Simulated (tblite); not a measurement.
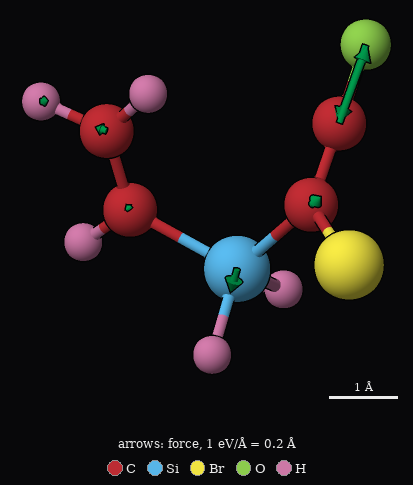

Starting geometry of C₄H₅BrOSi with the computed forces as green arrows. Style: ball-and-stick. Shown at a tilt.

The calculation used GFN2-xTB geometry optimisation, gas phase (tblite 0.8.0). 

### What follows when this structure is relaxed?

It isn't relaxed: the largest force vector, on O atoms, is 6.26 eV/Å. The final displacements have little in common with the starting forces (cosine between the two patterns 0.08). After 99 geometry steps the energy has fallen by 10.2 kcal/mol. The largest move after the best rigid fit is that of the Br atom, 1.16 Å. By element the largest moves are Br 1.16 Å, O 0.76 Å, H 0.57 Å, C 0.32 Å, Si 0.23 Å. Among the contacts that change: C–O 1.245 → 1.163 Å, C–Si 1.832 → 1.896 Å, C–Si 1.845 → 1.878 Å, C–H 1.101 → 1.079 Å. Among the angles between lasting bonds that change: C–Si–H 106.9° → 111.9°, C–Si–H 111.1° → 106.6°, C–C–H 117.9° → 122.3°. Among other motions, groups turn about C–Si by about 45°. The run took 0.64 s on 1 thread of Arm Neoverse V1, on a shared host.
